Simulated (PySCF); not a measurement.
# C3H9BS: a look at the electrons, part 3 of 3

Aim: take C3H9BS and localise its valence orbitals, measure its response to a uniform field and pull one bond apart with RHF, UHF and CASSCF.

PySCF 2.14.0; Gaussian basis, gas phase. Earlier steps stand in the parts before.

## 6. Stretching a bond (6-31g*)

input.py reads:

```python
import numpy as np
from pyscf import gto, scf, mcscf

mol = gto.M(atom='''
B     -2.54944     0.68792     0.01387
S     -1.30661    -0.53472    -0.00555
C      0.25931     0.44002    -0.01771
C      1.46471    -0.48507     0.01330
C      2.76644     0.30788     0.00255
H     -2.25916     1.81936     0.01764
H     -3.65577     0.31918     0.02264
H      0.25886     1.04767    -0.92234
H      0.24631     1.09159     0.85546
H      1.41538    -1.10577     0.90955
H      1.42705    -1.14934    -0.85174
H      2.82322     0.96344     0.86885
H      2.83565     0.91888    -0.89481
H      3.61874    -0.36615     0.02549
''', basis='6-31g*', charge=0, spin=0, verbose=4)
# stretch the bond between atoms 4 and 10, from long to short, fragments rigid
a, b, move = 3, 9, [9]
xyz = mol.atom_coords(unit='Angstrom')
u = xyz[b] - xyz[a]
r0 = np.linalg.norm(u)
rows, last, dm_u = [], None, None
for r in [3.0, 2.35, 1.93, 1.66, 1.44, 1.28, 1.18, 1.07, 0.98]:
    new = xyz.copy()
    new[move] += u / r0 * (r - r0)
    m = mol.set_geom_(new, unit='Angstrom', inplace=False)
    rhf = scf.RHF(m).density_fit(auxbasis='def2-universal-jkfit').run()
    uhf = scf.UHF(m).density_fit(auxbasis='def2-universal-jkfit').newton()
    if dm_u is None:
        c = rhf.mo_coeff
        h = m.nelectron // 2 - 1
        ca, cb = c.copy(), c.copy()
        ca[:, h], cb[:, h] = (c[:, h] + c[:, h + 1]) / 2**.5, (c[:, h] - c[:, h + 1]) / 2**.5
        dm_u = np.array([x[:, :h + 1] @ x[:, :h + 1].T for x in (ca, cb)])
    uhf.kernel(dm0=dm_u)
    for _ in range(3):
        c, _, stable, _ = uhf.stability(return_status=True)
        if stable:
            break
        uhf.kernel(c, uhf.mo_occ)
    dm_u = uhf.make_rdm1()
    mc = mcscf.CASSCF(rhf, 2, 2)
    mc.natorb = True
    mc.fix_spin_(ss=0)
    guess = mcscf.addons.make_natural_orbitals(uhf)[1] if last is None else mcscf.project_init_guess(mc, last.mo_coeff, last.mol)
    mc.kernel(guess)
    last = mc
    act = slice(mc.ncore, mc.ncore + mc.ncas)
    print('r %.3f  RHF %.6f  UHF %.6f  <S^2> %.3f  CASSCF %.6f  occupations' % (r, rhf.e_tot, uhf.e_tot, uhf.spin_square()[0], mc.e_tot), mc.mo_occ[act].round(4))
    rows.append((new, rhf.e_tot, uhf.e_tot, uhf.spin_square()[0], mc.e_tot, mc.mo_occ[act], mc.mo_coeff[:, act], dm_u[0] - dm_u[1], rhf.converged and uhf.converged and mc.converged))
    np.savez('result.npz', **{k: [row[i] for row in rows] for i, k in enumerate('xyz rhf uhf s2 cas occ c spin ok'.split())})
```

Command:

```
$ OMP_NUM_THREADS=1 python input.py
```

Output:

```text
[ENV] PYSCF_TMPDIR <dir>
[ENV] PYSCF_MAX_MEMORY 1375
[INPUT] verbose = 4
[INPUT] num. atoms = 14
[INPUT] num. electrons = 48
[INPUT] charge = 0
[INPUT] spin (= nelec alpha-beta = 2S) = 0
[INPUT] symmetry False subgroup None
[INPUT] Mole.unit = angstrom
[INPUT] Symbol           X                Y                Z      unit          X                Y                Z       unit  Magmom
[INPUT]  1 B     -2.549440000000   0.687920000000   0.013870000000 AA   -4.817743371011   1.299980395611   0.026210501348 Bohr   0.0
[INPUT]  2 S     -1.306610000000  -0.534720000000  -0.005550000000 AA   -2.469135051618  -1.010474353327  -0.010487979991 Bohr   0.0
[INPUT]  3 C      0.259310000000   0.440020000000  -0.017710000000 AA    0.490024881361   0.831517289331  -0.033467049666 Bohr   0.0
[INPUT]  4 C      1.464710000000  -0.485070000000   0.013300000000 AA    2.767900751912  -0.916649451243   0.025133357457 Bohr   0.0
[INPUT]  5 C      2.766440000000   0.307880000000   0.002550000000 AA    5.227813940042   0.581808879231   0.004818801618 Bohr   0.0
[INPUT]  6 H     -2.259160000000   1.819360000000   0.017640000000 AA   -4.269193671572   3.438092121989   0.033334768837 Bohr   0.0
[INPUT]  7 H     -3.655770000000   0.319180000000   0.022640000000 AA   -6.908404074401   0.603162784439   0.042783399460 Bohr   0.0
[INPUT]  8 H      0.258860000000   1.047670000000  -0.922340000000 AA    0.489174504605   1.979809368923  -1.742969993731 Bohr   0.0
[INPUT]  9 H      0.246310000000   1.091590000000   0.855460000000 AA    0.465458441742   2.062806140314   1.616585110520 Bohr   0.0
[INPUT] 10 H      1.415380000000  -1.105770000000   0.909550000000 AA    2.674680562187  -2.089602456760   1.718800396598 Bohr   0.0
[INPUT] 11 H      1.427050000000  -1.149340000000  -0.851740000000 AA    2.696733666061  -2.171937824008  -1.609555329337 Bohr   0.0
[INPUT] 12 H      2.823220000000   0.963440000000   0.868850000000 AA    5.335112589395   1.820637737451   1.641888543328 Bohr   0.0
[INPUT] 13 H      2.835650000000   0.918880000000  -0.894810000000 AA    5.358601885123   1.736431541340  -1.690945833522 Bohr   0.0
[INPUT] 14 H      3.618740000000  -0.366150000000   0.025490000000 AA    6.838427516009  -0.691923220509   0.048169118915 Bohr   0.0

nuclear repulsion = 211.177635638918
number of shells = 50
number of NR pGTOs = 195
number of NR cGTOs = 92
basis = 6-31g*
ecp = {}
New geometry
   1 B     -2.549440000000   0.687920000000   0.013870000000 AA   -4.817743371011   1.299980395611   0.026210501348 Bohr
   2 S     -1.306610000000  -0.534720000000  -0.005550000000 AA   -2.469135051618  -1.010474353327  -0.010487979991 Bohr
   3 C      0.259310000000   0.440020000000  -0.017710000000 AA    0.490024881361   0.831517289331  -0.033467049666 Bohr
   4 C      1.464710000000  -0.485070000000   0.013300000000 AA    2.767900751912  -0.916649451243   0.025133357457 Bohr
   5 C      2.766440000000   0.307880000000   0.002550000000 AA    5.227813940042   0.581808879231   0.004818801618 Bohr
   6 H     -2.259160000000   1.819360000000   0.017640000000 AA   -4.269193671572   3.438092121989   0.033334768837 Bohr
   7 H     -3.655770000000   0.319180000000   0.022640000000 AA   -6.908404074401   0.603162784439   0.042783399460 Bohr
   8 H      0.258860000000   1.047670000000  -0.922340000000 AA    0.489174504605   1.979809368923  -1.742969993731 Bohr
   9 H      0.246310000000   1.091590000000   0.855460000000 AA    0.465458441742   2.062806140314   1.616585110520 Bohr
  10 H      1.329102818901  -2.191361857050   2.477073283198 AA    2.511640319110  -4.141073749643   4.680990095721 Bohr
  11 H      1.427050000000  -1.149340000000  -0.851740000000 AA    2.696733666061  -2.171937824008  -1.609555329337 Bohr
  12 H      2.823220000000   0.963440000000   0.868850000000 AA    5.335112589395   1.820637737451   1.641888543328 Bohr
  13 H      2.835650000000   0.918880000000  -0.894810000000 AA    5.358601885123   1.736431541340  -1.690945833522 Bohr
  14 H      3.618740000000  -0.366150000000   0.025490000000 AA    6.838427516009  -0.691923220509   0.048169118915 Bohr

******** <class 'pyscf.df.df_jk.DFRHF'> ********
method = DFRHF
initial guess = minao
damping factor = 0
level_shift factor = 0
DIIS = <class 'pyscf.scf.diis.CDIIS'>
diis_start_cycle = 1
diis_space = 8
diis_damp = 0
SCF conv_tol = 1e-09
SCF conv_tol_grad = None
SCF max_cycles = 50
direct_scf = False
Set gradient conv threshold to 3.16228e-05
Initial guess from minao.
******** <class 'pyscf.df.df.DF'> ********
auxbasis = def2-universal-jkfit
init E= -541.293682386087
[... the frontier-level lines of each cycle are left out ...]
cycle= 1 E= -540.631109050136  delta_E= 0.663  |g|= 0.573  |ddm|= 3.08
cycle= 2 E= -540.63723383618  delta_E= -0.00612  |g|= 0.633  |ddm|= 1.38
cycle= 3 E= -540.779179071634  delta_E= -0.142  |g|= 0.109  |ddm|= 0.767
cycle= 4 E= -540.783673437075  delta_E= -0.00449  |g|= 0.0329  |ddm|= 0.166
cycle= 5 E= -540.784138659689  delta_E= -0.000465  |g|= 0.0106  |ddm|= 0.0525
cycle= 6 E= -540.784193131052  delta_E= -5.45e-05  |g|= 0.00285  |ddm|= 0.0199
cycle= 7 E= -540.78419939995  delta_E= -6.27e-06  |g|= 0.000926  |ddm|= 0.00824
cycle= 8 E= -540.784199968396  delta_E= -5.68e-07  |g|= 0.000248  |ddm|= 0.00257
cycle= 9 E= -540.784200016812  delta_E= -4.84e-08  |g|= 8.04e-05  |ddm|= 0.000685
cycle= 10 E= -540.784200021975  delta_E= -5.16e-09  |g|= 2.14e-05  |ddm|= 0.000229
cycle= 11 E= -540.784200022483  delta_E= -5.09e-10  |g|= 8.39e-06  |ddm|= 6.24e-05
Extra cycle  E= -540.784200022547  delta_E= -6.36e-11  |g|= 5.21e-06  |ddm|= 1.81e-05
converged SCF energy = -540.784200022547

******** <class 'pyscf.soscf.newton_ah.SecondOrderDFUHF'> ********
method = SecondOrderDFUHF
initial guess = minao
damping factor = 0
level_shift factor = 0
DIIS = <class 'pyscf.scf.diis.CDIIS'>
diis_start_cycle = 1
diis_space = 8
diis_damp = 0
SCF conv_tol = 1e-09
SCF conv_tol_grad = None
SCF max_cycles = 50
direct_scf = False
number electrons alpha = 24  beta = 24
******** <class 'pyscf.df.df_jk.DFUHF'> Newton solver flags ********
SCF tol = 1e-09
conv_tol_grad = None
max. SCF cycles = 50
direct_scf = False
max_cycle_inner = 12
max_stepsize = 0.05
ah_start_tol = 1e+09
ah_level_shift = 0
ah_conv_tol = 1e-12
ah_lindep = 1e-14
ah_start_cycle = 1
ah_max_cycle = 40
ah_grad_trust_region = 2.5
kf_interval = 4
kf_trust_region = 5
canonicalization = True
Set conv_tol_grad to 3.16228e-05
******** <class 'pyscf.df.df.DF'> ********
auxbasis = def2-universal-jkfit
Initial guess E= -540.90490038974  |g|= 0.0706445
macro= 0  E= -540.912220189352  delta_E= -0.0073198  |g|= 0.00010316  4 KF 16 JK
macro= 1  E= -540.912220189354  delta_E= -1.7053e-12  |g|= 1.16212e-05  1 KF 2 JK
Canonicalize SCF orbitals
macro X = 2  E=-540.912220189354  |g|= 1.16212e-05  total 6 KF 21 JK
converged SCF energy = -540.912220189354  <S^2> = 0.98943368  2S+1 = 2.2265971
uhf_internal: lowest eigs of H = [0.26040178 0.35606664 0.3878173 ]
<class 'pyscf.soscf.newton_ah.SecondOrderDFUHF'> wavefunction is stable in the internal stability analysis

******** <class 'pyscf.mcscf.df.DFCASSCF'> ********
CAS (1e+1e, 2o), ncore = 23, nvir = 67
max_cycle_macro = 50
max_cycle_micro = 4
conv_tol = 1e-07
conv_tol_grad = None
orbital rotation max_stepsize = 0.02
orbital rotation threshold for CI restart = 0.01
augmented hessian ah_max_cycle = 30
augmented hessian ah_conv_tol = 1e-12
augmented hessian ah_linear dependence = 1e-14
augmented hessian ah_level shift = 1e-08
augmented hessian ah_start_tol = 2.5
...
ah_lindep = 1e-14
ah_start_cycle = 1
ah_max_cycle = 40
ah_grad_trust_region = 2.5
kf_interval = 4
kf_trust_region = 5
canonicalization = True
Set conv_tol_grad to 3.16228e-05
******** <class 'pyscf.df.df.DF'> ********
auxbasis = def2-universal-jkfit
Initial guess E= -541.042411279316  |g|= 0.0167994
macro= 0  E= -541.042620313335  delta_E= -0.000209034  |g|= 1.41805e-05  3 KF 10 JK
macro= 1  E= -541.042620313333  delta_E= 2.27374e-12  |g|= 3.81156e-06  1 KF 2 JK
Canonicalize SCF orbitals
macro X = 2  E=-541.042620313333  |g|= 3.81156e-06  total 5 KF 15 JK
converged SCF energy = -541.042620313333  <S^2> = 0  2S+1 = 1
uhf_internal: lowest eigs of H = [0.51541032 0.52208923 0.57445017]
<class 'pyscf.soscf.newton_ah.SecondOrderDFUHF'> wavefunction is stable in the internal stability analysis

******** <class 'pyscf.mcscf.df.DFCASSCF'> ********
CAS (1e+1e, 2o), ncore = 23, nvir = 67
max_cycle_macro = 50
max_cycle_micro = 4
conv_tol = 1e-07
conv_tol_grad = None
orbital rotation max_stepsize = 0.02
orbital rotation threshold for CI restart = 0.01
augmented hessian ah_max_cycle = 30
augmented hessian ah_conv_tol = 1e-12
augmented hessian ah_linear dependence = 1e-14
augmented hessian ah_level shift = 1e-08
augmented hessian ah_start_tol = 2.5
augmented hessian ah_start_cycle = 3
augmented hessian ah_grad_trust_region = 3
kf_trust_region = 3
kf_interval = 4
ci_response_space = 4
ci_grad_trust_region = 3
with_dep4 0
natorb = True
canonicalization = True
sorting_mo_energy = False
ao2mo_level = 2
internal_rotation = False
******** <class 'pyscf.fci.addons.SpinPenaltyFCISolver'> ********
max. cycles = 50
conv_tol = 1e-08
davidson only = True
linear dependence = 1e-12
level shift = 0.001
max iter space = 12
nroots = 1
pspace_size = 400
spin = None
DFCASCI/DFCASSCF: density fitting for JK matrix and 2e integral transformation
CASCI E = -541.036286723304  S^2 = 0.0000000
Set conv_tol_grad to 0.000316228
macro iter   1 ( 12 JK    4 micro), CASSCF E = -541.055869256205  dE = -1.95825329e-02  S^2 = 0.0000000
               |grad[o]|=0.518  |grad[c]|=0.0177  |ddm|=0.0295  |maxRot[o]|=0.0318
macro iter   2 ( 11 JK    4 micro), CASSCF E = -541.055872683436  dE = -3.42723183e-06  S^2 = 0.0000000
               |grad[o]|=0.00365  |grad[c]|=6.91e-05  |ddm|=0.00103  |maxRot[o]|=0.00308
macro iter   3 (  1 JK    1 micro), CASSCF E = -541.055872683439  dE = -2.61479727e-12  S^2 = 0.0000000
               |grad[o]|=2.7e-05  |grad[c]|=2.32e-06  |ddm|=1.18e-06  |maxRot[o]|=    0
1-step CASSCF converged in   3 macro ( 24 JK   9 micro) steps
CASSCF canonicalization
Natural occ [1.98841624 0.01158376]
Natural orbital (expansion on meta-Lowdin AOs) in CAS space
               #1        #2
0 B 1s           0.00006   0.00001
0 B 2s          -0.00087  -0.00103
0 B 3s           0.00107   0.00164
0 B 2px         -0.00631  -0.00041
0 B 2py          0.00384   0.00078
0 B 2pz          0.00720   0.00478
0 B 3px         -0.00067  -0.00045
0 B 3py         -0.00253  -0.00272
0 B 3pz         -0.00010  -0.00151
0 B 3dxy        -0.00006  -0.00031
0 B 3dyz        -0.00006   0.00072
0 B 3dz^2       -0.00015   0.00001
0 B 3dxz         0.00052  -0.00017
0 B 3dx2-y2     -0.00054  -0.00028
1 S 1s          -0.00003  -0.00001
1 S 2s           0.00005   0.00004
1 S 3s           0.01636   0.00198
1 S 4s           0.00413   0.00822
1 S 2px          0.00047   0.00024
1 S 2py         -0.00016  -0.00002
1 S 2pz          0.00020   0.00008
1 S 3px          0.01508  -0.01132
1 S 3py          0.00148  -0.01122
1 S 3pz          0.00459   0.00747
1 S 4px          0.00624   0.01347
1 S 4py         -0.00288  -0.00762
1 S 4pz          0.00136   0.01376
1 S 3dxy         0.00291   0.00039
1 S 3dyz         0.00239   0.00090
1 S 3dz^2       -0.00086   0.00187
1 S 3dxz        -0.00001   0.00239
1 S 3dx2-y2      0.00336  -0.00118
2 C 1s           0.00004   0.00005
2 C 2s           0.02602   0.00031
2 C 3s           0.00455   0.00550
2 C 2px          0.02118  -0.00418
2 C 2py         -0.01181   0.01141
2 C 2pz         -0.00450  -0.01561
2 C 3px          0.00097   0.01662
2 C 3py         -0.00977  -0.00369
2 C 3pz          0.01381  -0.01751
2 C 3dxy         0.00099   0.00675
2 C 3dyz         0.00489   0.00023
2 C 3dz^2       -0.00126   0.00763
2 C 3dxz        -0.00258  -0.01255
2 C 3dx2-y2      0.00241   0.00412
3 C 1s          -0.00498  -0.00097
3 C 2s          -0.31143   0.38375
3 C 3s           0.02262  -0.03568
3 C 2px          0.02751  -0.01948
3 C 2py          0.37106  -0.28702
3 C 2pz         -0.55984   0.43279
3 C 3px          0.00089   0.00682
3 C 3py         -0.02935   0.06083
3 C 3pz          0.03547  -0.09106
3 C 3dxy        -0.00247   0.00477
3 C 3dyz         0.03518  -0.09802
3 C 3dz^2       -0.02494   0.06770
3 C 3dxz         0.00364  -0.00824
3 C 3dx2-y2      0.01078  -0.02928
4 C 1s           0.00002   0.00006
4 C 2s           0.02366   0.00039
4 C 3s           0.00430   0.00611
4 C 2px         -0.01699   0.00257
4 C 2py         -0.01111   0.01183
4 C 2pz         -0.00295  -0.01541
4 C 3px         -0.00333  -0.01632
4 C 3py         -0.01095  -0.00439
4 C 3pz          0.01534  -0.01294
4 C 3dxy        -0.00141  -0.00709
4 C 3dyz         0.00390  -0.00065
4 C 3dz^2       -0.00112   0.00782
4 C 3dxz         0.00241   0.01375
4 C 3dx2-y2      0.00160   0.00251
5 H 1s           0.00092   0.00131
5 H 2s          -0.00021  -0.00027
6 H 1s           0.00118  -0.00098
6 H 2s           0.00018  -0.00036
7 H 1s          -0.05616   0.04324
7 H 2s          -0.00948   0.01406
8 H 1s           0.02482  -0.01095
8 H 2s           0.00378   0.00302
9 H 1s          -0.65427  -0.73012
9 H 2s           0.07227   0.11398
10 H 1s          0.03146   0.00570
10 H 2s          0.01124   0.01860
11 H 1s          0.02340  -0.01037
11 H 2s          0.00378   0.00337
12 H 1s         -0.05739   0.04248
12 H 2s         -0.00997   0.01345
13 H 1s          0.02213  -0.01026
13 H 2s          0.00415   0.00447
<CAS-nat-orb|mo-hf>  24     13       0.45825085
<CAS-nat-orb|mo-hf>  24     15      -0.45402608
<CAS-nat-orb|mo-hf>  24     20       0.59070316
<CAS-nat-orb|mo-hf>  25     35      -0.43566486
CASSCF energy = -541.055872683439
CASCI E = -541.055872683439  E(CI) = -2.08076984484660  S^2 = 0.0000000
r 0.980  RHF -541.042620  UHF -541.042620  <S^2> 0.000  CASSCF -541.055873  occupations [1.9884 0.0116]
```

It took 2.1 min on 1 thread of Intel Xeon 6975P-C (Granite Rapids), shared host; peak memory 0.4 GiB.

## 7. What the saved matrices give

Energies in eV, each from its own lowest point:

```csv
C4–H10 (Å),RHF,UHF,CASSCF,⟨S²⟩ (UHF),unpaired electrons (CASSCF)
3.00,7.28,3.79,4.21,0.99,1.68
2.35,5.38,3.66,3.69,0.88,0.76
1.93,3.67,3.23,2.75,0.57,0.21
1.66,2.36,2.36,1.81,0.03,0.06
1.44,1.23,1.23,0.92,0.00,0.02
1.28,0.47,0.47,0.31,0.00,0.01
1.18,0.13,0.13,0.05,0.00,0.00
1.07,0.00,0.00,0.00,0.00,0.00
0.98,0.24,0.24,0.30,0.00,0.00
```

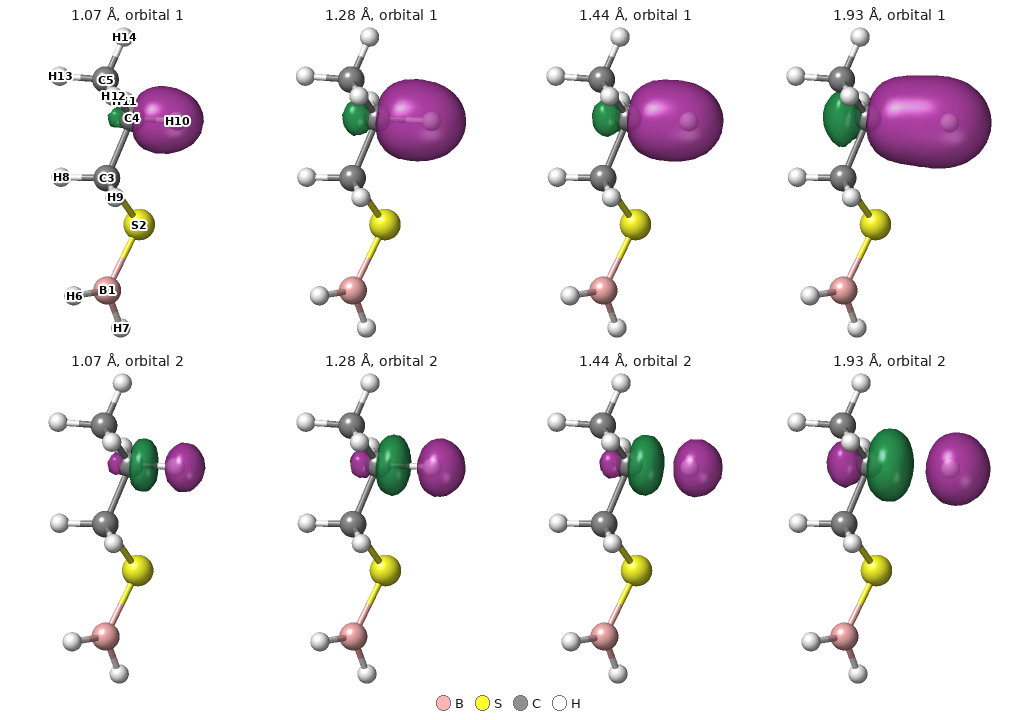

Rigid stretch of the C4–H10 bond. The two CASSCF(2,2) natural orbitals nearest half filling (orbital 1 the more occupied).

> How do the occupations change along the stretch?

1.07 Å: 1.98 and 0.02; 1.28 Å: 1.97 and 0.03; 1.44 Å: 1.95 and 0.05; 1.93 Å: 1.82 and 0.18. At the longest distance computed (3.00 Å) they are 1.29 and 0.71, and the effective number of unpaired electrons is 1.7.

> Where does the UHF solution part from RHF?

Between 1.44 Å (⟨S²⟩ = 0, the two coincide) and 1.66 Å (⟨S²⟩ = 0.03); at 3.00 Å ⟨S²⟩ is 0.99 and UHF lies 3.5 eV below RHF.

> How much energy does the stretch cost?

By CASSCF, 4.2 eV from the lowest point of the scan (1.07 Å) to 3.00 Å; RHF gives 7.3 eV from its own lowest point. The fragments aren't relaxed and dynamic correlation is missing, so this isn't a bond dissociation energy.

## 8. Outcome

The summary covers parts 1 to 3.

| quantity | value |
| --- | --- |
| localised occupied orbitals above −45 eV (BP86/aug-cc-pvdz) | 15 |
| polarisability along the field (TPSS/cc-pvdz) | 60.6 bohr³ |
| cost of the stretch to 3.0 Å, CASSCF and RHF (6-31g*) | 4.2 and 7.3 eV |

**Reading.** RHF rises too steeply at long distance, since it keeps both electrons in one orbital and so mixes in ionic fragments. All values hold at the given geometry, in the gas phase.
